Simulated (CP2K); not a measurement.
# CH4BNO (SMILES OC1BN1) at GFN2-xTB

What is the vertical electron affinity of CH4BNO at GFN2-xTB? 

The calculation is run with CP2K 2026.2.

4 further runs of the same task are left out: 4 set aside as unsound or not needed.

## (1) The molecule

CH4BNO: 8 atoms, total charge 0, spin state singlet. SMILES: `OC1BN1`. Geometry: relaxed at GFN2-xTB. This is one conformer, not always the lowest.

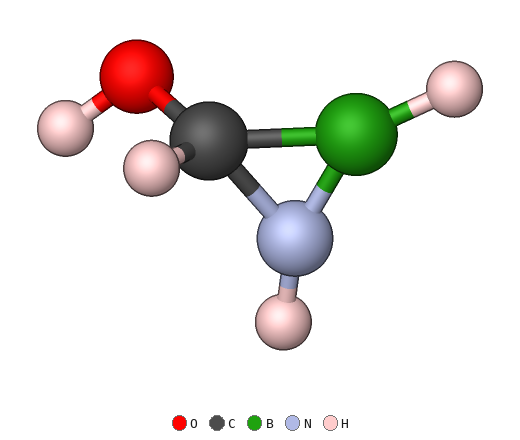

The structure, seen from a chosen angle (oxygen red, carbon dark grey, boron green, nitrogen light blue, hydrogen pink).

## (2) The energy at GFN2-xTB

run.inp

```
&GLOBAL
    PROJECT_NAME run
    RUN_TYPE ENERGY
    PRINT_LEVEL MEDIUM
&END GLOBAL
&FORCE_EVAL
    METHOD QS
    &DFT
        &QS
            METHOD XTB
            EPS_DEFAULT 1.0E-10
            &XTB
                GFN_TYPE TBLITE
                &TBLITE
                    METHOD GFN2
                &END TBLITE
                CHECK_ATOMIC_CHARGES F
            &END XTB
        &END QS
        &POISSON
            PERIODIC NONE
            POISSON_SOLVER ANALYTIC
        &END POISSON
        &SCF
            SCF_GUESS ATOMIC
            EPS_SCF 1.0E-06
            MAX_SCF 150
            ADDED_MOS 2
            &DIAGONALIZATION
                ALGORITHM STANDARD
            &END DIAGONALIZATION
            &MIXING
                METHOD DIRECT_P_MIXING
                ALPHA 0.4
            &END MIXING
            &SMEAR ON
                METHOD FERMI_DIRAC
                ELECTRONIC_TEMPERATURE [K] 300
            &END SMEAR
        &END SCF
        &PRINT
            &MOMENTS
                PERIODIC F
                REFERENCE COM
                MAX_MOMENT 1
            &END MOMENTS
            &MO ON
                ENERGIES T
                OCCUPATION_NUMBERS T
                NDIGITS 6
                &EACH
                    QS_SCF 0
                &END EACH
                ADD_LAST NUMERIC
            &END MO
            &HIRSHFELD OFF
            &END HIRSHFELD
        &END PRINT
    &END DFT
    &SUBSYS
        &CELL
            ABC 19.4 18.7 18.1
            PERIODIC NONE
        &END CELL
        &COORD
            SCALED T
            O    0.46031753   0.56358583   0.44279475
            C    0.48088557   0.53219492   0.50962072
            B    0.53474536   0.47084626   0.51051519
            N    0.46697835   0.45650882   0.51859309
            H    0.41139021   0.57295963   0.44364669
            H    0.46727938   0.56546925   0.55720525
            H    0.58860979   0.44556979   0.50668260
            H    0.42395515   0.42704037   0.52172348
        &END COORD
    &END SUBSYS
&END FORCE_EVAL
```

The run is started by

```sh
OMP_NUM_THREADS=1 cp2k.psmp -i run.inp > run.out 2>&1
```

The program printed:

```text
CP2K| version string:                                       CP2K version 2026.2
 CP2K| Input file name                                                   run.inp

 GLOBAL| Basis set file name                                           BASIS_SET
 GLOBAL| Potential file name                                           POTENTIAL
 GLOBAL| Coordinate file name                                      __STD_INPUT__
 GLOBAL| Method name                                                        CP2K
 GLOBAL| Project name                                                        run
 GLOBAL| Run type                                                         ENERGY
 GLOBAL| FFT library                                                       FFTW3
 GLOBAL| Diagonalization library                                       ScaLAPACK
 GLOBAL| Global print level                                               MEDIUM
 GLOBAL| Total number of message passing processes                             1
 GLOBAL| Number of threads for this process                                    1
 GLOBAL| CPU model name                          AMD EPYC 7R43 64-Core Processor

 CELL| Volume [angstrom^3]:                                          6566.318000
 CELL| Vector a [angstrom]:      19.400     0.000     0.000   |a| =    19.400000
 CELL| Vector b [angstrom]:       0.000    18.700     0.000   |b| =    18.700000
 CELL| Vector c [angstrom]:       0.000     0.000    18.100   |c| =    18.100000
 CELL| Angle (b,c), alpha [degree]:                                    90.000000
 CELL| Angle (a,c), beta  [degree]:                                    90.000000
 CELL| Angle (a,b), gamma [degree]:                                    90.000000
 CELL| Numerically orthorhombic:                                             YES
 CELL| Periodicity                                                          NONE

 GENERATE|  Preliminary Number of Bonds generated:                             0
 GENERATE|  Achieved consistency in connectivity generation.

                  #####   #####        #     #   #     #       #
                 #     # #     #      #    ##### #     #   # #####  ####
                 #     # #           #       #   ###   #       #   #    #
                 #     #  #####     #        #   #  #  #   #   #   ######
                 #   # #       #   #         #   #   # #   #   #   #
                 #    #  #     #  #          #   #  #  # # #   #    #   #
                  #### #  #####  #           #   ###   ##  #   #     ###

                                   GFN2-xTB
                                 Version 0.0

 xTB| Parameter file                                             xTB1_parameters
 xTB| Basis expansion STO-NG                                                   6
 xTB| Basis expansion STO-NG for Hydrogen                                      4
 xTB| Repulsive pair potential accuracy                               0.1000E-09
 xTB| Repulsive enhancement factor                                      0.000000
 xTB| Halogen interaction potential                                            T
 xTB| Halogen interaction potential cutoff radius                         20.000
 xTB| Nonbonded interactions                                                   F
 xTB| vdW potential type:                                              DFTD3(BJ)
 xTB| D3 Dispersion: Parameter                                         dftd3.dat
 xTB| Huckel constants ks kp kd                        1.850     2.250     2.000
 xTB| Huckel constants ksp k2sh                                  2.080     2.850
 xTB| Mataga-Nishimoto exponent                                            2.000
 xTB| Repulsion potential exponent                                         1.500
 xTB| Coordination number scaling kcn(s) kcn(p) kc     0.006    -0.003    -0.005
 xTB| Electronegativity scaling                                           -0.007
 xTB| Halogen potential scaling kxr kx2                          1.300     0.440
 xTB| SCC mixer:                                                       AUTO
 xTB| tblite accuracy:                                                 1.000E+00
 xTB| tblite SCC mixer damping:                                            0.400
 xTB| tblite SCC mixer iterations:                                           250
 xTB| tblite SCC mixer memory:                                               250
 xTB| tblite SCC mixer solver:                                         GVD
 xTB| tblite SCC mixer omega0:                                         1.000E-02
 xTB| tblite SCC mixer min weight:                                     1.000E+00
 xTB| tblite SCC mixer max weight:                                     1.000E+05
 xTB| tblite SCC mixer weight factor:                                  1.000E-02

 ATOMIC KIND INFORMATION

  1. Atomic kind: O                                     Number of atoms:       1

     Orbital Basis Set                                                 O _STO-4G

       Number of orbital shell sets:                                           2
       Number of orbital shells:                                               2
       Number of primitive Cartesian functions:                                8
       Number of Cartesian basis functions:                                    4
       Number of spherical basis functions:                                    4
       Norm type:                                                              3

     AE Potential information for                                         Oxygen
       Gaussian exponent of the core charge distribution:               3.753049
       Electronic configuration (s p d ...):                       2   4   0   0

[... 108 lines left out ...]
 PW_GRID| Information for grid number                                          1
 PW_GRID| Cutoff [a.u.]                                                      1.0
 PW_GRID| spherical cutoff:                                                   NO
 PW_GRID|   Bounds   1             -9       8                Points:          18
 PW_GRID|   Bounds   2             -7       7                Points:          15
 PW_GRID|   Bounds   3             -7       7                Points:          15
 PW_GRID| Volume element (a.u.^3)   10.94         Volume (a.u.^3)     44311.7108
 PW_GRID| Grid span                                                    FULLSPACE

 POISSON| Solver                                                        ANALYTIC
 POISSON| Periodicity                                                       NONE

 Extrapolation method: initial_guess

 Number of electrons:                                                         22
 Number of occupied orbitals:                                                 11
 Number of molecular orbitals:                                                20

 Number of orbital functions:                                                 20
 Number of independent orbital functions:                                     20

 SCF WAVEFUNCTION OPTIMIZATION

  Step     Update method      Time    Convergence         Total energy    Change
  ------------------------------------------------------------------------------
     1 TBLite/Diag 0.40E+00    0.0     1.26234657       -11.0988038806 -1.11E+01
     2 TBLite/Diag 0.40E+00    0.0     1.52136828       -11.8537771778 -7.55E-01
     3 TBLite/Diag 0.40E+00    0.0     0.28339186       -12.3267854497 -4.73E-01
     4 TBLite/Diag 0.40E+00    0.0     0.07249548       -12.3530315715 -2.62E-02
     5 TBLite/Diag 0.40E+00    0.0     0.06591955       -12.3649859701 -1.20E-02
     6 TBLite/Diag 0.40E+00    0.0     0.02563400       -12.3665903623 -1.60E-03
     7 TBLite/Diag 0.40E+00    0.0     0.02371165       -12.3672197612 -6.29E-04
     8 TBLite/Diag 0.40E+00    0.0     0.00249490       -12.3672193404  4.21E-07
     9 TBLite/Diag 0.40E+00    0.0     0.00183866       -12.3672212149 -1.87E-06
    10 TBLite/Diag 0.40E+00    0.0     0.00049225       -12.3672215250 -3.10E-07
    11 TBLite/Diag 0.40E+00    0.0     0.00005413       -12.3672215308 -5.75E-09
    12 TBLite/Diag 0.40E+00    0.0     0.00001295       -12.3672215307  8.17E-11
    13 TBLite/Diag 0.40E+00    0.0     0.00001236       -12.3672215308 -1.14E-10
    14 TBLite/Diag 0.40E+00    0.0     0.00000070       -12.3672215308  2.94E-12

  *** SCF run converged in    14 steps ***

  Core Hamiltonian energy:                                    -12.55248659046465
  Repulsive potential energy:                                   0.12961281217520
  Electrostatic energy:                                         0.05853938475328
  Self-consistent dispersion energy:                           -0.00288782036572
  Non-self consistent dispersion energy:                        0.00000068311740
  Correction for halogen bonding:                               0.00000000000000
  Electronic entropic energy:                                  -0.00000000000000
  Fermi energy:                                                -0.22683696191454

  Total energy:                                               -12.36722153078449
  Total energy (extrapolated to T->0):                        -12.36722153078449

 MULLIKEN POPULATION ANALYSIS

  # Atom   Element   Kind        Atomic population                    Net charge
       1     O          1                 6.454961                     -0.454961
       2     C          2                 3.902803                      0.097197
       3     B          3                 2.761969                      0.238031
[... 4 lines of this table left out ...]
       8     H          5                 0.851414                      0.148586
 # Total charge                          22.000000                     -0.000000

 TB_DIPOLE| Dipole type                                             non-periodic
 TB_DIPOLE| Ref. Point [Bohr]      17.64625808      17.97396636      16.86374620
 TB_DIPOLE| Moment [a.u.]          -0.27837490      -0.37140888       0.38846222
 TB_DIPOLE| Moment [Debye]         -0.70755835      -0.94402713       0.98737238
 TB_DIPOLE| Derivative [a.u.]       0.00000000       0.00000000       0.00000000

 MO| EIGENVALUES AND OCCUPATION NUMBERS
 MO|
 MO|  Index      Eigenvalue [a.u.]        Eigenvalue [eV]             Occupation
 MO|      1              -0.679757             -18.497138               2.000000
 MO|      2              -0.630937             -17.168663               2.000000
 MO|      3              -0.588918             -16.025262               2.000000
[... 16 lines of this table left out ...]
 MO|     20               0.855969              23.292098               0.000000
 MO| Sum:                                                              22.000000
 MO| E(Fermi):           -0.226837 a.u.         -6.172548 eV
 MO| Band gap:            0.191879 a.u.          5.221306 eV

 ENERGY| Total FORCE_EVAL ( QS ) energy [hartree]            -12.367221530784491

 MEMORY| Estimated peak process memory [MiB]                                 188

 -------------------------------------------------------------------------------
 ----                             MULTIGRID INFO                            ----
 -------------------------------------------------------------------------------
 total grid count     :          1260              cutoff [a.u.]            1.00

 -------------------------------------------------------------------------------
 -                                                                             -
 -                                T I M I N G                                  -
 -                                                                             -
 -------------------------------------------------------------------------------
 SUBROUTINE                       CALLS  ASD         SELF TIME        TOTAL TIME
                                MAXIMUM       AVERAGE  MAXIMUM  AVERAGE  MAXIMUM
 CP2K                                 1  1.0    0.004    0.004    0.041    0.041
 qs_energies                          1  2.0    0.000    0.000    0.030    0.030
 scf_env_do_scf                       1  3.0    0.000    0.000    0.025    0.025
 scf_env_do_scf_inner_loop           14  4.0    0.002    0.002    0.025    0.025
 qs_scf_new_mos                      14  5.0    0.000    0.000    0.019    0.019
 calculate_dm_sparse                 15  6.0    0.000    0.000    0.010    0.010
 cp_dbcsr_plus_fm_fm_t               15  7.0    0.000    0.000    0.010    0.010
 dbcsr_multiply_generic              15  8.0    0.000    0.000    0.008    0.008
 qs_init_subsys                       1  2.0    0.001    0.001    0.005    0.005
 copy_dbcsr_to_fm                    29  6.4    0.000    0.000    0.005    0.005
 make_m2s                            30  9.0    0.000    0.000    0.005    0.005
 dbcsr_complete_redistribute         59  8.2    0.002    0.002    0.004    0.004
 qs_diis_b_step                      13  6.0    0.000    0.000    0.003    0.003
 eigensolver                         15  6.0    0.001    0.001    0.003    0.003
 qs_ks_update_qs_env                 14  5.0    0.000    0.000    0.003    0.003
 -------------------------------------------------------------------------------

 -------------------------------------------------------------------------------
```

Wall time 1.1 s (1 thread of AMD EPYC 7R43 (Zen 3), shared host); peak memory 0.18 GiB.

(Continued in part 2 of 2.)
